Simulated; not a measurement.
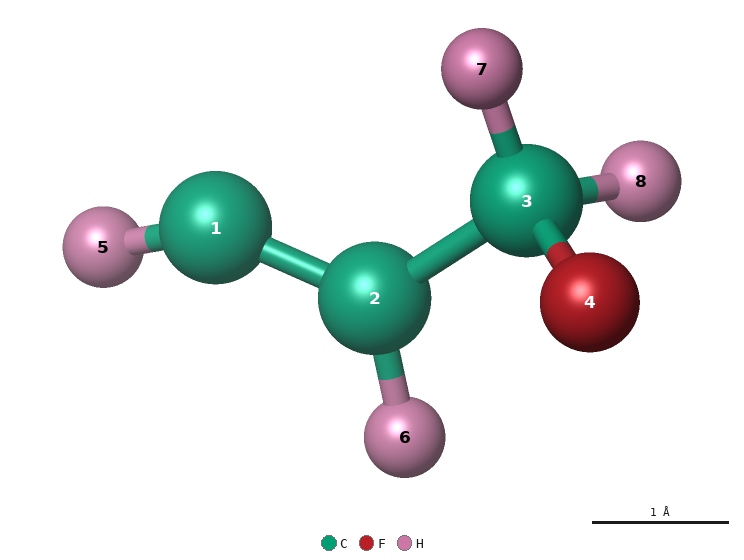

Figure made from data computed with an electronic-structure code.

The atoms are numbered. The species is neutral and a spin doublet. Geometry: moved along internal coordinates away from the minimum.

Question: Describe the coordination of atom 3.

Answer: C3 has 4 neighbours (C2 at 1.49, F4 at 1.38, H7 at 1.09, H8 at 1.10 Å); the arrangement is tetrahedral.

Question: How are the neighbours of atom 2 arranged?

Answer: C2 has 3 neighbours (C1 at 1.30, C3 at 1.49, H6 at 1.09 Å); the arrangement is trigonal planar.

Question: Describe the coordination of atom 1.

Answer: C1 has 2 neighbours (C2 at 1.30, H5 at 1.08 Å); the arrangement is bent.

Question: What is the dihedral angle C1–C2–C3–F4?

Answer: 127° in size, that is anticlinal.

Run time: the run behind this (8 atoms in its input) took 0.95 s of wall time on 4 threads (processor not recorded). The program was a development build.
